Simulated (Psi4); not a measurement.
**Geometry relaxation, with input and output: SiCl₂F (part 1 of 4)**

- system: SiCl₂F, multiplicity 2
- method: B3LYP/def2-SVP, UKS, dispersion D3(BJ) (Psi4 1.11)

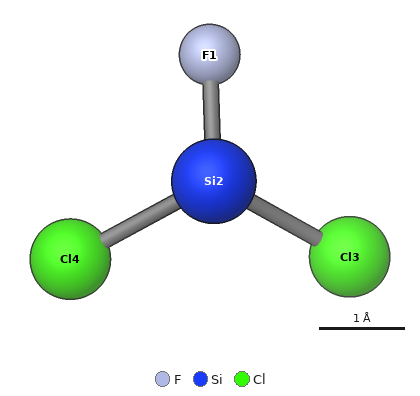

Figure 1. The starting structure (ball-and-stick view, seen on its broad side; atoms are numbered from 1 in the order of the input). Bond lengths as drawn: Cl–Si 2.02 Å and F–Si 1.58 Å.

## Key numbers

| quantity | value |
| --- | --- |
| outcome | converged |
| total energy | −1309.432017 hartree |
| dispersion energy | −0.008260 hartree |
| basis functions | 68 |
| ⟨S²⟩ | 0.752 |
| dipole moment | 1.03 D |
| hardware | 1 thread of Intel Xeon @ 2.50GHz (Skylake/Cascade Lake), 96 GiB of memory available, shared host |
| wall time | 24 s |
| peak memory | 0.41 GiB |

## The input (calc.inp)
```
memory 1.6 GB

molecule {
  0 2
  F      0.035500    -0.682700     1.466900
  Si     0.115700    -0.048400     0.020800
  Cl    -0.511900     1.872300     0.131500
  Cl    -1.092800    -1.108700    -1.208300
  symmetry c1
}

set basis def2-SVP
set reference uks
set geom_maxiter 50

e, wfn = optimize("b3lyp-d3bj", return_wfn=True)
```

Command:
```bash
psi4 -i calc.inp -o calc.out -n 1
```

## What the program printed
```
Psi4 1.11 release

gradient() will perform analytic gradient computation.

   => Loading Basis Set <=

    Name: DEF2-SVP
    Role: ORBITAL
    Keyword: BASIS

   => B3LYP-D3(BJ): Empirical Dispersion <=

        s6 =       1.000000
        s8 =       1.988900
        a1 =       0.398100
        a2 =       4.421100

         ---------------------------------------------------------
                                   SCF
                              UKS Reference
                        1 Threads,   1525 MiB Core
         ---------------------------------------------------------

  ==> Geometry <==

    Molecular point group: c1
    Full point group: C1

    Geometry (in Angstrom), charge = 0, multiplicity = 2:

       Center              X                  Y                   Z               Mass
    ------------   -----------------  -----------------  -----------------  -----------------
         F            0.482012607932    -0.788572906456     1.545623325349    18.998403162730
         SI           0.562212607932    -0.154272906456     0.099523325349    27.976926534650
         CL          -0.065387392068     1.766427093544     0.210223325349    34.968852682000
         CL          -0.646287392068    -1.214572906456    -1.129576674651    34.968852682000

  Running in c1 symmetry.

  Rotational constants: A =      0.16797  B =      0.08399  C =      0.05916 [cm^-1]
  Rotational constants: A =   5035.72745  B =   2518.04501  C =   1773.42771 [MHz]
  Nuclear repulsion =  267.892806854490345

  Charge       = 0
  Multiplicity = 2
  Electrons    = 57
  Nalpha       = 29
  Nbeta        = 28

  ==> Algorithm <==

  SCF Algorithm Type is DF.
  DIIS enabled.
  MOM disabled.
  Fractional occupation disabled.
  Guess Type is SAD.
  Energy threshold   = 1.00e-08
  Density threshold  = 1.00e-08
  Integral threshold = 1.00e-12

  ==> Primary Basis <==

  Basis Set: DEF2-SVP
    Blend: DEF2-SVP
    Number of shells: 30
    Number of basis functions: 68
    Number of Cartesian functions: 72
    Spherical Harmonics?: true
    Max angular momentum: 2

  ==> DFT Potential <==

   => LibXC <=

    Version 7.1.2

   => Composite Functional: B3LYP-D3BJ2B <=

    B3LYP-d3bj2b Hyb-GGA Exchange-Correlation Functional

    Deriv               =              1
    GGA                 =           TRUE
    Meta                =          FALSE

    Exchange Hybrid     =           TRUE
    MP2 Hybrid          =          FALSE

   => Exchange Functionals <=

    0.0800   Slater exchange
    0.7200         Becke 88

   => Exact (HF) Exchange <=

    0.2000               HF

   => Correlation Functionals <=

    0.1900   Vosko, Wilk & Nusair (VWN5_RPA)
    0.8100   Lee, Yang & Parr

   => LibXC Density Thresholds  <==

    XC_HYB_GGA_XC_B3LYP:  1.00E-15

   => Molecular Quadrature <=

    Radial Scheme          =       TREUTLER
    Pruning Scheme         =           NONE
    Nuclear Scheme         =       TREUTLER

    Blocking Scheme        =         OCTREE
    BS radius alpha        =              1
    Pruning alpha          =              1
    Radial Points          =             75
    Spherical Points       =            302
    Total Points           =          84790
    Total Blocks           =            705
    Max Points             =            256
    Max Functions          =             66
    Weights Tolerance      =       1.00E-15

   => Loading Basis Set <=

    Name: (DEF2-SVP AUX)
    Role: JKFIT
    Keyword: DF_BASIS_SCF

  ==> Integral Setup <==

  DFHelper Memory: AOs need 0.018 GiB; user supplied 0.995 GiB.
  SCF_SUBTYPE=INCORE selected. In-core MEM_DF algorithm will be used.
  Using in-core AOs.

  ==> MemDFJK: Density-Fitted J/K Matrices <==

    J tasked:                   Yes
    K tasked:                   Yes
    wK tasked:                   No
    Memory [MiB]:              1018
    Algorithm:                 Core
    Schwarz Cutoff:           1E-12
    Mask sparsity (%):       3.1574
    Fitting Condition:        1E-10

   => Auxiliary Basis Set <=

  Basis Set: (DEF2-SVP AUX)
    Blend: DEF2-UNIVERSAL-JKFIT
    Number of shells: 139
    Number of basis functions: 461
    Number of Cartesian functions: 558
    Spherical Harmonics?: true
    Max angular momentum: 4

  Cached 100.0% of DFT collocation blocks in 0.123 [GiB].

  Minimum eigenvalue in the overlap matrix is 2.0990412813E-02.
  Reciprocal condition number of the overlap matrix is 6.2447707882E-03.
    Using symmetric orthogonalization.

  ==> Pre-Iterations <==

  SCF Guess: Superposition of Atomic Densities via on-the-fly atomic UHF (no occupation information).

   -------------------------
    Irrep   Nso     Nmo
   -------------------------
     A         68      68
   -------------------------
    Total      68      68
   -------------------------

  ==> Iterations <==

                           Total Energy        Delta E     RMS |[F,P]|

   @DF-UKS iter SAD: -1309.31535123173126   -1.30932e+03   0.00000e+00
   @DF-UKS iter   1: -1309.36356778565391   -4.82166e-02   6.25973e-03 DIIS/ADIIS
   @DF-UKS iter   2: -1309.29490550476703    6.86623e-02   9.39234e-03 DIIS/ADIIS
   @DF-UKS iter   3: -1309.42665980640572   -1.31754e-01   1.15047e-03 DIIS/ADIIS
   @DF-UKS iter   4: -1309.42924891269445   -2.58911e-03   1.79973e-04 DIIS/ADIIS
   @DF-UKS iter   5: -1309.42930937642177   -6.04637e-05   8.55362e-05 DIIS
   @DF-UKS iter   6: -1309.42933114354219   -2.17671e-05   2.13735e-05 DIIS
   @DF-UKS iter   7: -1309.42933252764669   -1.38410e-06   3.21443e-06 DIIS
   @DF-UKS iter   8: -1309.42933257108734   -4.34407e-08   9.99525e-07 DIIS
   @DF-UKS iter   9: -1309.42933257466279   -3.57545e-09   2.22343e-07 DIIS
   @DF-UKS iter  10: -1309.42933257491427   -2.51475e-10   6.08923e-08 DIIS
   @DF-UKS iter  11: -1309.42933257492587   -1.15961e-11   1.00147e-08 DIIS
   @DF-UKS iter  12: -1309.42933257492746   -1.59162e-12   1.74681e-09 DIIS
  Energy and wave function converged.

  ==> Post-Iterations <==

   Electrons on quadrature grid:
      Nalpha   =   28.9999685119 ; deviation = -3.149e-05
      Nbeta    =   27.9999688042 ; deviation = -3.120e-05
      Ntotal   =   56.9999373161 ; deviation = -6.268e-05

   @Spin Contamination Metric:   1.385786834E-03
   @S^2 Expected:                7.500000000E-01
   @S^2 Observed:                7.513857868E-01
   @S   Expected:                5.000000000E-01
   @S   Observed:                5.000000000E-01

    Orbital Energies [Eh]
    ---------------------

    Alpha Occupied:

       1A   -101.520770     2A   -101.520730     3A    -66.224396
       4A    -24.705834     5A     -9.477580     6A     -9.477560
       7A     -7.244550     8A     -7.244542     9A     -7.237832
      10A     -7.237826    11A     -7.237266    12A     -7.237259
      13A     -5.387226    14A     -3.749568    15A     -3.748878
      16A     -3.748520    17A     -1.198666    18A     -0.866840
      19A     -0.843194    20A     -0.567738    21A     -0.483399
      22A     -0.478754    23A     -0.470603    24A     -0.415367
      25A     -0.380000    26A     -0.364934    27A     -0.349285
      28A     -0.338047    29A     -0.246258

    Alpha Virtual:

      30A      0.023934    31A      0.042968    32A      0.043335
      33A      0.131465    34A      0.290073    35A      0.334113
      36A      0.365756    37A      0.374862    38A      0.379472
      39A      0.460635    40A      0.496936    41A      0.576281
      42A      0.608835    43A      0.667351    44A      0.739032
      45A      0.748974    46A      0.749397    47A      0.751113
      48A      0.751278    49A      0.799869    50A      0.810314
      51A      0.811762    52A      0.906789    53A      0.940234
      54A      0.954423    55A      0.972090    56A      0.974196
      57A      1.028021    58A      1.225137    59A      1.236800
      60A      1.256627    61A      1.332980    62A      1.359598
      63A      1.684539    64A      3.038511    65A      3.040058
      66A      3.118298    67A      3.128585    68A      3.506346

    Beta Occupied:

       1A   -101.519723     2A   -101.519684     3A    -66.220820
       4A    -24.703261     5A     -9.476564     6A     -9.476545
       7A     -7.242177     8A     -7.242170     9A     -7.236658
      10A     -7.236651    11A     -7.236453    12A     -7.236447
      13A     -5.382467    14A     -3.745991    15A     -3.745576
      16A     -3.741163    17A     -1.192950    18A     -0.860478
      19A     -0.836933    20A     -0.556974    21A     -0.475480
      22A     -0.473428    23A     -0.459599    24A     -0.406878
      25A     -0.370968    26A     -0.362009    27A     -0.344640
      28A     -0.335882

    Beta Virtual:

      29A     -0.130490    30A      0.043077    31A      0.047120
      32A      0.067245    33A      0.138609    34A      0.293509
      35A      0.352266    36A      0.380904    37A      0.394731
      38A      0.401899    39A      0.494025    40A      0.507113
      41A      0.584163    42A      0.619972    43A      0.674375
      44A      0.744744    45A      0.752296    46A      0.755175
      47A      0.755410    48A      0.756347    49A      0.808587
      50A      0.815971    51A      0.817554    52A      0.914512
      53A      0.948771    54A      0.956656    55A      0.980828
      56A      0.981134    57A      1.035315    58A      1.227864
      59A      1.244690    60A      1.260186    61A      1.337414
      62A      1.363464    63A      1.687959    64A      3.041688
      65A      3.043179    66A      3.124515    67A      3.131854
      68A      3.511619

    Final Occupation by Irrep:
              A
    DOCC [    28 ]
    SOCC [     1 ]
    NA   [    29 ]
    NB   [    28 ]

  @DF-UKS Final Energy: -1309.42933257492746

   => Energetics <=

    Nuclear Repulsion Energy =            267.8928068544903454
    One-Electron Energy =               -2344.5124516204377869
    Two-Electron Energy =                 838.1206425087329990
    DFT Exchange-Correlation Energy =     -70.9219511848241240
    Empirical Dispersion Energy =          -0.0083791328886059
    VV10 Nonlocal Energy =                  0.0000000000000000
    Total Energy =                      -1309.4293325749274572

  UHF NO Occupations:
  HONO-2 :   27  A 1.9999416
  HONO-1 :   28  A 1.9994842
  HONO-0 :   29  A 1.0000000
  LUNO+0 :   30  A 0.0005158
  LUNO+1 :   31  A 0.0000584
  LUNO+2 :   32  A 0.0000357
  LUNO+3 :   33  A 0.0000303

Computation Completed

Properties will be evaluated at   0.000000,   0.000000,   0.000000 [a0]

Properties computed using the SCF density matrix

 Multipole Moments:

 ------------------------------------------------------------------------------------
     Multipole            Electronic (a.u.)      Nuclear  (a.u.)        Total (a.u.)
 ------------------------------------------------------------------------------------

 L = 1.  Multiply by 2.5417464519 to convert [e a0] to [Debye]
 Dipole X            :          0.0284800            0.2090390            0.2375189
 Dipole Y            :         -0.1873184            0.2353547            0.0480363
 Dipole Z            :          0.4046044           -0.6142941           -0.2096897
 Magnitude           :                                                    0.3204567

 ------------------------------------------------------------------------------------

	total time  =          6 seconds =       0.10 minutes

         ------------------------------------------------------------
                                   SCF GRAD
         ------------------------------------------------------------

  ==> Geometry <==

    Molecular point group: c1
    Full point group: C1

    Geometry (in Angstrom), charge = 0, multiplicity = 2:

       Center              X                  Y                   Z               Mass
    ------------   -----------------  -----------------  -----------------  -----------------
         F            0.482012607932    -0.788572906456     1.545623325349    18.998403162730
         SI           0.562212607932    -0.154272906456     0.099523325349    27.976926534650
         CL          -0.065387392068     1.766427093544     0.210223325349    34.968852682000
         CL          -0.646287392068    -1.214572906456    -1.129576674651    34.968852682000

  Nuclear repulsion =  267.892806854490345

  ==> Basis Set <==

  Basis Set: DEF2-SVP
    Blend: DEF2-SVP
    Number of shells: 30
    Number of basis functions: 68
    Number of Cartesian functions: 72
    Spherical Harmonics?: true
    Max angular momentum: 2

  ==> DFJKGrad: Density-Fitted SCF Gradients <==

    Gradient:                    1
    J tasked:                  Yes
    K tasked:                  Yes
    wK tasked:                  No
    Integrals threads:           1
    Memory [MiB]:             1144
    Schwarz Cutoff:          1E-12
    Fitting Condition:       1E-10

   => Auxiliary Basis Set <=

  Basis Set: (DEF2-SVP AUX)
    Blend: DEF2-UNIVERSAL-JKFIT
    Number of shells: 139
    Number of basis functions: 461
    Number of Cartesian functions: 558
    Spherical Harmonics?: true
    Max angular momentum: 4

   => Molecular Quadrature <=

    Radial Scheme          =       TREUTLER
    Pruning Scheme         =           NONE
    Nuclear Scheme         =       TREUTLER

    Blocking Scheme        =         OCTREE
    BS radius alpha        =              1
    Pruning alpha          =              1
    Radial Points          =             75
    Spherical Points       =            302
    Total Points           =          84790
    Total Blocks           =            705
    Max Points             =            256
    Max Functions          =             66
    Weights Tolerance      =       1.00E-15

  -Total Gradient:
     Atom            X                  Y                   Z
    ------   -----------------  -----------------  -----------------
       1        0.002276386881     0.012148976095    -0.028017064515
       2       -0.018896548983    -0.004610090065     0.018482361837
       3        0.005690250288    -0.017355807695    -0.001382451514
       4        0.010982212890     0.009843503005     0.010835129991

	total time  =          1 seconds =       0.02 minutes

    			-----------------------------------------

    			 OPTKING 3.0: for geometry optimizations

    			        with contributions from

    			-----------------------------------------

	                            ===> Fragment 1 <==

	 Z (Atomic Numbers)          Masses                          Geom
	       9.000000            18.998403          0.91087182 -1.49018682  2.92080478
	      14.000000            27.976927          1.06242785 -0.29153354  0.18807183
	      17.000000            34.968853         -0.12356426  3.33806343  0.39726451
	      17.000000            34.968853         -1.22130617 -2.29521015 -2.13459055

	 - Coordinate -           - BOHR/RAD -       - ANG/DEG -
	 R(1,2)           =         2.987904           1.581131
	 R(2,3)           =         3.824175           2.023666
	 R(2,4)           =         3.824254           2.023708
	 B(1,2,3)         =         1.891248         108.360510
	 B(1,2,4)         =         1.891257         108.361026
	 B(3,2,4)         =         1.923359         110.200325
	 O(1,2,3,4)       =         0.987762          56.594573
	 O(3,2,1,4)       =        -0.971039         -55.636447
	 O(4,2,1,3)       =         0.971035          55.636197

	        --- Internal Coordinate Step in ANG or DEG, aJ/ANG or AJ/DEG ---
	-------------------------------------------------------------------------------
	           Coordinate      Previous         Force          Change          New
	           ----------      --------        ------          ------        ------
	               R(1,2)       1.58113        0.25158        0.02915       1.61029
	               R(2,3)       2.02367        0.15107        0.02996       2.05362
	               R(2,4)       2.02371        0.15093        0.02993       2.05364
	             B(1,2,3)     108.36051       -0.00004       -0.23522     108.12529
	             B(1,2,4)     108.36103       -0.00004       -0.23573     108.12529
	             B(3,2,4)     110.20033        0.00005        0.10548     110.30580
	           O(1,2,3,4)      56.59457        0.00006        0.41791      57.01248
	           O(3,2,1,4)     -55.63645       -0.00001       -0.23033     -55.86678
	           O(4,2,1,3)      55.63620        0.00001        0.23058      55.86677
	-------------------------------------------------------------------------------

	                                 ==> Convergence Check <==

	Measures of convergence in internal coordinates in au.

	Criteria marked as inactive (o), active & met (*), and active & unmet ( ).

	----------------------------------------------------------------------------------------------~
	   Step    Total Energy     Delta E     Max Force     RMS Force      Max Disp      RMS Disp   ~
	----------------------------------------------------------------------------------------------~
	  Convergence Criteria     1.00e-06 *    3.00e-04 *             o    1.20e-03 *             o~
	----------------------------------------------------------------------------------------------~
	     1   -1309.42933257   -1.31e+03      3.05e-02      1.34e-02 o    5.66e-02      3.26e-02 o  ~
	----------------------------------------------------------------------------------------------

Next Geometry in Ang
	Fragment 1 (Ang)

	    F   0.4860708484  -0.7990532149   1.5671604914
	   Si   0.5713729899  -0.1537189751   0.0943106957
	   Cl  -0.0675131239   1.7944187199   0.2124035486
	   Cl  -0.6573802827  -1.2326381557  -1.1480814343

    Structure for next step:
    Molecular point group: c1
    Full point group: C1

    Geometry (in Angstrom), charge = 0, multiplicity = 2:
```
